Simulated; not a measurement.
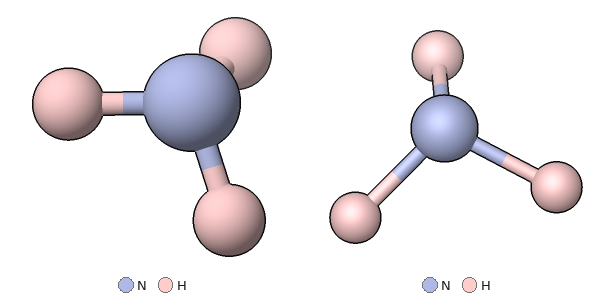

Both panels show the same species.

Computed geometry: PBE0-D4/def2-TZVP optimisation. No frequency run is at hand to confirm it as a minimum.

Question: Count the atoms of each element.

Answer: NH₃, 4 atoms: 1 nitrogen and 3 hydrogen.

Question: How many atoms are distinct by symmetry?

Answer: 2: 1 N, 3 H.

Question: Count the bonded pairs by element.

Answer: 3 N–H. Sticks follow a distance rule.

Question: Give the symmetry (Schoenflies symbol).

Answer: C3v.

Run time: the PBE0-D4/def2-TZVP relaxation behind this (4 atoms in its input) needed 0.9 s of wall time on 2 threads (processor not recorded). The program was a development build.
